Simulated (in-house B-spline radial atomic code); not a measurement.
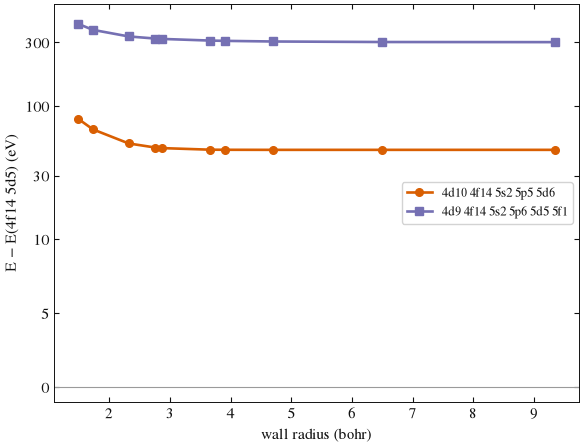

System: the Os³⁺ ion, configuration [Xe] 4f14 5d5. It is put inside a hard spherical wall of varying radius. Method: scalar-relativistic (spin-free one-electron X2C) PBE, spherical fractional occupations, Fermi nucleus, hard spherical wall, basis-set limit; computed with an in-house B-spline radial code. The runs are spin-unpolarised. The plot shows the energy of other fillings against the starting one at the same radius, on a scale that is linear within ±10 eV and logarithmic beyond.

Does confinement change the order of these fillings?

Against 4f14 5d5: 4d10 4f14 5s2 5p5 5d6 lies 46.8 eV above it at 9.35 bohr and never crosses it, ending at 80.5 eV at 1.48 bohr; 4d9 4f14 5s2 5p6 5d5 5f1 lies 301.7 eV above it at 9.35 bohr and never crosses it, ending at 415.1 eV at 1.48 bohr. At the tightest wall the lowest of the fillings run is 4f14 5d5; others weren't tried.

Run times: 30 timed runs behind this took 0.09 to 0.16 s of wall time each (median 0.11 s), on one thread (processor not recorded).
